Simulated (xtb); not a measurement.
## Run report: C$_{2}$H$_{8}$OSi$_{2}$, energy and gradient calculation

- system: C$_{2}$H$_{8}$OSi$_{2}$, SMILES C1C[SiH2]O[SiH2]1
- method: GFN0-xTB (xtb 6.7.1)

The geometry comes from this level: GFN2-xTB.

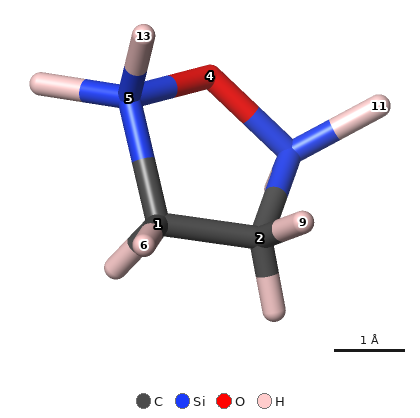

Figure 1. The input geometry (stick view, seen at a tilt; atoms are numbered from 1 in the order of the input).

### Input file (in.coord)
```
$coord angs
    -0.8226700     0.9189700    -0.0666800  C
    -1.0117500    -0.4957500     0.5071900  C
     0.4561300    -1.5603100    -0.0918300  Si
     1.5311200    -0.3533300    -0.3653900  O
     1.0535500     1.2118900    -0.2701400  Si
    -1.3265600     1.6601000     0.5543600  H
    -1.2957200     0.9703800    -1.0498400  H
    -1.9913300    -0.8942100     0.2418700  H
    -0.9877300    -0.4432500     1.5979000  H
     0.2229300    -2.2318400    -1.3674000  H
     1.0423100    -2.4129300     0.9346900  H
     1.4330200     1.8384300    -1.5302800  H
     1.6967000     1.7918500     0.9055400  H
$end
```

### File xcontrol
```
$chrg 0
$spin 0
$end
```

Launch command:
```bash
xtb in.coord --gfn 0 --json --grad -I xcontrol > xtb.out
```

### Output
```
* xtb version 6.7.1
   ID    Z sym.   atoms
    1    6 C      1, 2
    2   14 Si     3, 5
    3    8 O      4
    4    1 H      6-13

           -------------------------------------------------
          |                Calculation Setup                |
           -------------------------------------------------

          program call               : xtb in.coord --gfn 0 --json --grad -I xcontrol
          coordinate file            : in.coord
          omp threads                :                     1

molecular fragmentation (1/2 indicates fragments):
1111111111212
# atoms in fragment 1/2:    11     2
 fragment masses (1/2) :      102.24        2.02
CMA distance (Bohr)    :   2.719
constraining FC (au)   :  0.0500

           -------------------------------------------------
          |                 G F N 0 - x T B                 |
           -------------------------------------------------

      * Hamiltonian:
        H0-scaling (s, p, d)           2.000000    2.486800    2.270000
        zeta-weighting                 1.000000
      * Dispersion:
        s8                             2.850000
        a1                             0.800000
        a2                             4.600000
        s9                             0.000000
      * Repulsion:
        kExp                           1.500000
        rExp                           1.000000
      * Coulomb:
        alpha                          0.000000
        third order                    atomic
        anisotropic                    false
      * Polar bond correction:
        rad-shift                      0.053700
        strength                      -0.012900
        en-exp                         3.484700
        en-scale                       0.509700

          ...................................................
          :                      SETUP                      :
          :.................................................:
          :  # basis functions                  48          :
          :  # atomic orbitals                  46          :
          :  # shells                           28          :
          :  # electrons                        30          :
          :  electronic temp.          300.0000000     K    :
          :  accuracy                    1.0000000          :
          :  -> integral cutoff          0.2500000E+02      :
          :  -> integral neglect         0.1000000E-07      :
          ...................................................
  Checking positiv definite overlap ...  done.

         #    Occupation            Energy/Eh            Energy/eV
      -------------------------------------------------------------
         1        2.0000           -0.6846684             -18.6308
       ...           ...                  ...                  ...
         9        2.0000           -0.4814763             -13.1016
        10        2.0000           -0.4780396             -13.0081
        11        2.0000           -0.4680526             -12.7364
        12        2.0000           -0.4624132             -12.5829
        13        2.0000           -0.4377220             -11.9110
        14        2.0000           -0.4362538             -11.8711
        15        2.0000           -0.4214945             -11.4694 (HOMO)
        16                         -0.2324086              -6.3242 (LUMO)
        17                         -0.2204257              -5.9981
        18                         -0.2005499              -5.4572
        19                         -0.1990550              -5.4166
        20                         -0.1956854              -5.3249
       ...                                ...                  ...
        46                          1.3527381              36.8099
      -------------------------------------------------------------
                  HL-Gap            0.1890859 Eh            5.1453 eV
             Fermi-level            0.0000000 Eh            0.0000 eV

 EHT (total)                   0 d,  0 h,  0 min,  0.004 sec
 EHT setup                      ...        0 min,  0.000 sec (  1.689%)
 Coordination number            ...        0 min,  0.000 sec (  0.831%)
 EEQ model density              ...        0 min,  0.000 sec (  0.925%)
 D4 Dispersion                  ...        0 min,  0.000 sec (  2.965%)
 Integral evaluation            ...        0 min,  0.001 sec ( 31.172%)
 Cholesky factorization         ...        0 min,  0.000 sec (  1.037%)
 Zeroth order Hamiltonian       ...        0 min,  0.000 sec (  9.354%)
 Gradient calculation           ...        0 min,  0.002 sec ( 49.967%)

         :::::::::::::::::::::::::::::::::::::::::::::::::::::
         ::                     SUMMARY                     ::
         :::::::::::::::::::::::::::::::::::::::::::::::::::::
         :: total energy             -15.591490217949 Eh    ::
         :: gradient norm              0.016566062056 Eh/a0 ::
         :: HOMO-LUMO gap              5.145289889263 eV    ::
         ::.................................................::
         :: H0 energy                -15.640976279088 Eh    ::
         :: repulsion energy           0.180644261680 Eh    ::
         :: electrostat energy        -0.127252471010 Eh    ::
         :: -> Gsolv                   0.000000000000 Eh    ::
         ::    -> Gsasa                0.000000000000 Eh    ::
         ::    -> Gshift               0.000000000000 Eh    ::
         :: dispersion energy         -0.003905729530 Eh    ::
         :: short-range corr.         -0.000000000000 Eh    ::
         :: add. restraining           0.000000000000 Eh    ::
         :: total charge               0.000000000000 e     ::
         :::::::::::::::::::::::::::::::::::::::::::::::::::::

           -------------------------------------------------
          |                Property Printout                |
           -------------------------------------------------

    * Orbital Energies and Occupations

         #    Occupation            Energy/Eh            Energy/eV
      -------------------------------------------------------------
         1        2.0000           -0.6846684             -18.6308
       ...           ...                  ...                  ...
         3        2.0000           -0.6148634             -16.7313
         4        2.0000           -0.5813881             -15.8204
         5        2.0000           -0.5664112             -15.4128
         6        2.0000           -0.5470534             -14.8861
         7        2.0000           -0.5193854             -14.1332
         8        2.0000           -0.4997568             -13.5991
         9        2.0000           -0.4814763             -13.1016
        10        2.0000           -0.4780396             -13.0081
        11        2.0000           -0.4680526             -12.7364
        12        2.0000           -0.4624132             -12.5829
        13        2.0000           -0.4377220             -11.9110
        14        2.0000           -0.4362538             -11.8711
        15        2.0000           -0.4214945             -11.4694 (HOMO)
        16                         -0.2324086              -6.3242 (LUMO)
        17                         -0.2204257              -5.9981
        18                         -0.2005499              -5.4572
        19                         -0.1990550              -5.4166
        20                         -0.1956854              -5.3249
        21                         -0.1938435              -5.2747
        22                         -0.1396590              -3.8003
        23                         -0.1309958              -3.5646
        24                         -0.1165592              -3.1717
        25                         -0.1057375              -2.8773
        26                         -0.0940375              -2.5589
       ...                                ...                  ...
        46                          1.3527381              36.8099
      -------------------------------------------------------------
                  HL-Gap            0.1890859 Eh            5.1453 eV
             Fermi-level            0.0000000 Eh            0.0000 eV

     #   Z          covCN         q      C6AA      α(0)
     1   6 C        3.728    -0.353    31.424     8.098
     2   6 C        3.728    -0.353    31.427     8.098
     3  14 Si       3.904     0.618   133.068    21.293
     4   8 O        1.539    -0.641    26.070     6.900
     5  14 Si       3.904     0.618   133.069    21.293
     6   1 H        0.924     0.116     1.649     2.008
     7   1 H        0.924     0.119     1.618     1.989
     8   1 H        0.924     0.116     1.649     2.008
     9   1 H        0.924     0.120     1.617     1.989
    10   1 H        0.919    -0.089     5.206     3.569
    11   1 H        0.920    -0.090     5.218     3.572
    12   1 H        0.920    -0.090     5.218     3.573
    13   1 H        0.919    -0.089     5.206     3.568

 Mol. C6AA /au·bohr⁶  :       2834.744938
 Mol. C8AA /au·bohr⁸  :     105963.908516
 Mol. α(0) /au        :         87.958853

Wiberg/Mayer (AO) data.
largest (>0.10) Wiberg bond orders for each atom

 ---------------------------------------------------------------------------
     #   Z sym  total        # sym  WBO       # sym  WBO       # sym  WBO
 ---------------------------------------------------------------------------
     1   6 C    3.899 --     2 C    1.009     6 H    0.959     7 H    0.954
                             5 Si   0.922
     2   6 C    3.899 --     1 C    1.009     8 H    0.959     9 H    0.954
                             3 Si   0.922
     3  14 Si   3.921 --     4 O    1.080     2 C    0.922    11 H    0.889
                            10 H    0.888
     4   8 O    2.246 --     5 Si   1.080     3 Si   1.080
     5  14 Si   3.922 --     4 O    1.080     1 C    0.922    12 H    0.889
                            13 H    0.888
     6   1 H    0.989 --     1 C    0.959
     7   1 H    0.986 --     1 C    0.954
     8   1 H    0.989 --     2 C    0.959
     9   1 H    0.986 --     2 C    0.954
    10   1 H    0.924 --     3 Si   0.888
    11   1 H    0.924 --     3 Si   0.889
    12   1 H    0.924 --     5 Si   0.889
    13   1 H    0.924 --     5 Si   0.888
 ---------------------------------------------------------------------------

Topologies differ in total number of bonds
Writing topology from bond orders to xtbtopo.mol

 dipole moment from electron density (au)
     X       Y       Z
  -0.5327   0.1231   0.1275  total (Debye):    1.427

           -------------------------------------------------
          | TOTAL ENERGY              -15.591490217949 Eh   |
          | GRADIENT NORM               0.016566062056 Eh/α |
          | HOMO-LUMO GAP               5.145289889263 eV   |
           -------------------------------------------------

------------------------------------------------------------------------
------------------------------------------------------------------------
 total:
 *  cpu-time:     0 d,  0 h,  0 min,  0.012 sec
 * ratio c/w:     1.000 speedup
 SCF:
 *  cpu-time:     0 d,  0 h,  0 min,  0.004 sec
 * ratio c/w:     1.000 speedup
```

### Standard error
```
normal termination of xtb
```

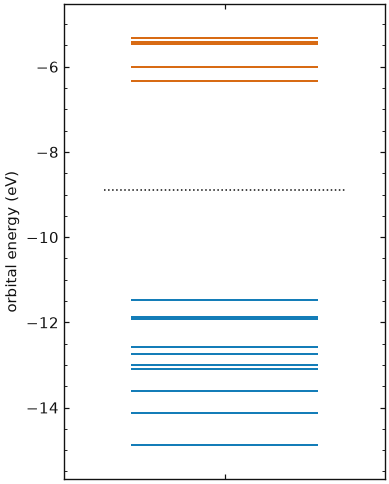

Figure 2. Orbital energies near the frontier; the dotted line parts filled from empty levels, and levels within 0.02 eV of each other stand side by side. Highest filled −11.47 eV, lowest empty −6.32 eV, 5.15 eV apart.

### Key numbers

```csv
quantity,value
outcome,converged
electrons treated,30
total energy,−15.591490 hartree
dispersion energy,−0.003906 hartree
basis functions,48
largest force,0.329 eV/Å
HOMO,−11.47 eV
LUMO,−6.32 eV
dipole moment,1.43 D
hardware,"1 thread of Intel Xeon (Sapphire Rapids), 64 GiB of memory available, shared host"
peak memory,0.07 GiB
```
